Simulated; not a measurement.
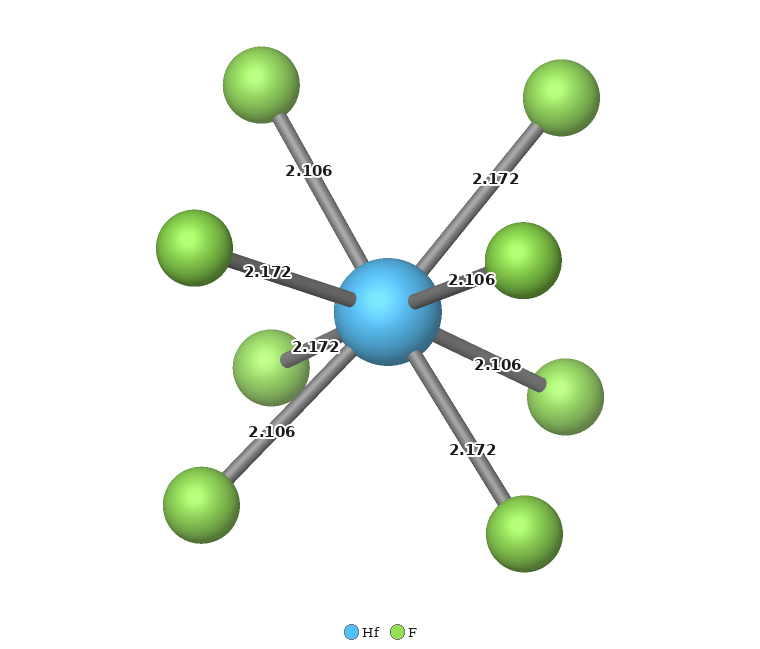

The surroundings of site Hf1 (at 0.000, 0.500, 0.250) in K₂CaHfF₈ (I-4, No. 82), with bond lengths in Å.

Source of the atomic positions: the end point of a relaxation with DFT, PAW plane waves, r2scan; the starting structure was generated, so it need not be a known form of this composition.

```xyz
24
Lattice="5.7340 0.0000 0.0000 0.0000 5.7340 0.0000 0.0000 0.0000 10.6201" Properties=species:S:1:pos:R:3 pbc="T T T"
K     2.8670    2.8670    0.0000
Ca    0.0000    0.0000    0.0000
F     1.1463    4.1705    1.3500
F     4.4305    4.0133    3.9600
F     4.5877    1.5635    1.3500
F     1.3035    1.7207    3.9600
F     1.2020    1.5954    1.4837
F     1.2716    4.0690    3.8263
F     4.5320    4.1386    1.4837
F     4.4624    1.6650    3.8263
Hf    0.0000    2.8670    2.6550
K     2.8670    0.0000    2.6550
K     0.0000    0.0000    5.3100
Ca    2.8670    2.8670    5.3100
F     4.0133    1.3035    6.6600
F     1.5635    1.1463    9.2701
F     1.7207    4.4305    6.6600
F     4.1705    4.5877    9.2701
F     4.0690    4.4624    6.7938
F     4.1386    1.2020    9.1363
F     1.6650    1.2716    6.7938
F     1.5954    4.5320    9.1363
Hf    2.8670    0.0000    7.9651
K     0.0000    2.8670    7.9651
```

Bond valence s = exp((R0 − d)/b), R0 fitted to published crystal structures with b = 0.37 Å; R0 in Å: Hf4+–F 1.837.

> Calculate the bond-valence sum of Hf1 from the bonds drawn.

4 × 0.483 + 4 × 0.404 = 3.55 v.u., against a formal valence of 4: underbonded (bonds long for this ion) by 0.45.

Further R0 (Å): K+–F 1.971; Ca2+–F 1.845.

> And over the whole structure?

```tsv
site	x, y, z	formal valence	bond-valence sum	difference
K1	0.500, 0.500, 0.000	+1	1.67	0.67
Ca1	0.000, 0.000, 0.000	+2	1.70	-0.30
F1	0.200, 0.727, 0.127	−1	1.02	0.02
F2	0.210, 0.278, 0.140	−1	1.06	0.06
Hf1	0.000, 0.500, 0.250	+4	3.56	-0.44
K2	0.500, 0.000, 0.250	+1	1.39	0.39
```

These sums include all anions within 5 Å. The global instability index (root mean square of the differences over all atoms) is 0.27 v.u.: above 0.2, which by the usual rule of thumb marks a strained structure, or a parameter that doesn't suit the bond.

Time and hardware: the run behind this (12 atoms in its input) took 7.6 min of wall time on 2 threads of Arm Neoverse V2. The command was `dft run input.yaml --threads 2 --pin off --max-ram 3584MiB --backend cpu --events-out ev --progress --plain --runs-dir out`. The host was shared, so the time is rough. The program was a development build.
